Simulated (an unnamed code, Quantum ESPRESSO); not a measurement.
## ZrN (rock salt): bulk modulus from a few volumes

How stiff is rock salt ZrN under hydrostatic load? Each row relaxes cell and atoms at a set pressure. The phase is followed to these pressures whether or not it stays the stable one.

Calculated with the unnamed code, PBEsol, PAW files of the set soft_1, cutoff 600 eV, Fermi–Dirac smearing 0.05 eV, k-mesh 16×16×16, no spin polarisation, no spin-orbit coupling.

Reference cell, relaxed at zero pressure with PBEsol (Fm-3m): a = 3.2192 Å, b = 3.2192 Å, c = 3.2192 Å, α = 60.00°, β = 60.00°, γ = 60.00°.

```csv
atom,x,y,z
Zr,0.0000,0.0000,0.0000
N,0.5000,0.5000,0.5000
```

```csv
V (Å³/atom),V/V0,P (GPa),E − E0 (meV/atom)
11.9781,1.0155,−4.000,2.3
11.5859,0.9823,4.998,3.2
11.3952,0.9661,9.983,12.1
11.2184,0.9511,15.000,25.8
10.7612,0.9123,30.001,89.3
```

V0 = 11.7953 Å³ an atom, where the residual pressure P0 is −0.002 GPa. **Question.** Fit the Birch–Murnaghan law and give the pressure and the energy at V = 11.0553 Å³ an atom, a row left out above.

With the Eulerian strain f = ½[(V0/V)^(2/3) − 1] and F = (P − P0)/[3f(1 + 2f)^(5/2)], the third-order law is the line F = B0 + (3/2) B0 (B′ − 4) f.

| f | F (GPa) |
| --- | --- |
| 0.03154 | 272.13 |
| 0.01700 | 270.61 |
| 0.01164 | 270.04 |
| 0.00601 | 269.31 |
| −0.00510 | 268.09 |

A straight line through the 5 rows: the means are 0.01222 for f and 270.04 for F, Σ(Δx)² = 0.000735 and ΣΔxΔy = 0.08141, so the slope is 0.08141/0.000735 = 110.76 and the intercept 270.04 − (110.76)(0.01222) = 268.68.

Hence B0 = 268.7 GPa and B′ = 4 + (110.8)/(1.5 × 268.7) = 4.27. For the withheld volume f = 0.02207, F = 271.13 GPa and P = 20.00 GPa. The run itself gives 20.00 GPa, so the estimate misses by 0.00 GPa, a rounding's worth.

Integrating the same law gives E − E0 = (9/2) B0 V0 f²[1 + (B′ − 4) f] + P0(V0 − V), with 1 GPa Å³ = 6.2415 meV: 43.6 meV an atom. The run itself gives 43.6 meV, so the estimate misses by 0.0 meV, a rounding's worth.

The same fit over all rows at other levels or in other programs gives B0 = 269 GPa with PBEsol (Quantum ESPRESSO, GBRV).

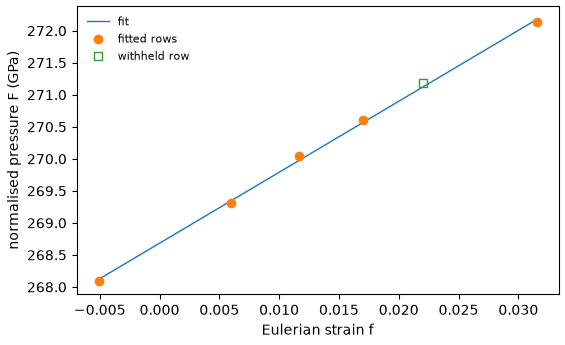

The fitted law, the rows behind it and the withheld row.

Measured cost of this study's runs, whether or not they are used above (cell relaxation, PBEsol, ZrN, 2 atoms, k-mesh 16×16×16), on shared hosts:

| program | cutoff | hardware | runs | wall time |
| --- | --- | --- | --- | --- |
| unnamed code | 600 eV | 4 threads of Arm Neoverse V2 | 8 | 2 to 5.7 s each |

[Logs are printed without paths, hosts, clocks, repeated set-up lines and the standing remarks that a program may print on its own settings, such as how far it seeks lower states.]

[This study's Quantum ESPRESSO runs used version 7.5.]
